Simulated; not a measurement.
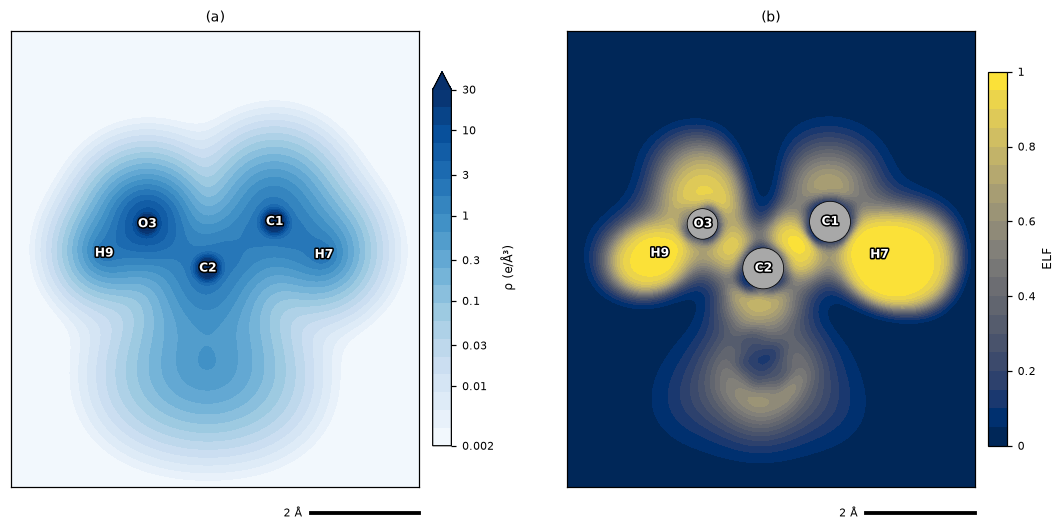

C₂H₆OSSi (SMILES CC1(O)[SiH2]S1). (a) total electron density; (b) electron localisation function on the plane of atoms C1, C2 and O3. Grey discs cover the atomic cores in the ELF map.

Geometry: PBE0-D4/def2-TZVP.

Level of theory: RKS PBE0-D4/def2-TZVPP.

Input

```
crystal:
  periodic: [false, false, false]
  atoms:
    - {symbol: C, position_ang: [-1.355926, -0.183697, 0.523601]}
    - {symbol: C, position_ang: [0.097103, 0.139110, 0.333481]}
    - {symbol: O, position_ang: [0.426609, 1.217916, 1.137769]}
    - {symbol: Si, position_ang: [1.009755, -0.261026, -1.237742]}
    - {symbol: S, position_ang: [1.255326, -1.368588, 0.520208]}
    - {symbol: H, position_ang: [-1.555728, -0.418526, 1.572327]}
    - {symbol: H, position_ang: [-1.655540, -1.032714, -0.089619]}
    - {symbol: H, position_ang: [-1.957157, 0.685984, 0.245897]}
    - {symbol: H, position_ang: [1.367369, 1.402058, 1.057694]}
    - {symbol: H, position_ang: [0.324339, -0.883363, -2.395455]}
    - {symbol: H, position_ang: [2.109249, 0.645846, -1.647559]}
basis:
  gaussian: {orbitals: def2-TZVPP}
hamiltonian: {xc: pbe0, dispersion: d4}
output: {orbitals: {seedname: orbitals}}
```

Command:

```sh
dft run in.yaml --threads 4 --pin off --events-out ev --progress --plain --max-ram 10444MiB
```

Q: What does the map show?

A: The section cuts through C, O and H sites.
C–O (1.39 Å): ρ at the midpoint is about 2.2 e/Å³, with its minimum of 1.9 e/Å³ about 0.5 Å from C; the ELF peaks at about 0.85 between the atoms (a polar covalent bond).
C–C (1.50 Å): ρ is about 1.8 e/Å³ halfway; the ELF peaks at about 0.95 between the atoms, as expected for a covalent bond.
O–H (0.96 Å): ρ is about 3.9 e/Å³ halfway; the ELF climbs to about 1 towards the hydrogen, as it does in any bond to H: a covalent bond by its length.
C–H (1.09 Å): ρ at the midpoint is about 2 e/Å³; the ELF climbs to about 1 towards the hydrogen: a covalent bond by its length.
The ELF also peaks beside O3, away from the bonds: lone-pair regions.

Time and hardware: the PBE0-D4/def2-TZVPP single point behind this (11 atoms in its input) took 2.7 s of wall time on 4 threads of Arm Neoverse V2. The host was shared with other jobs. The program was a development build.
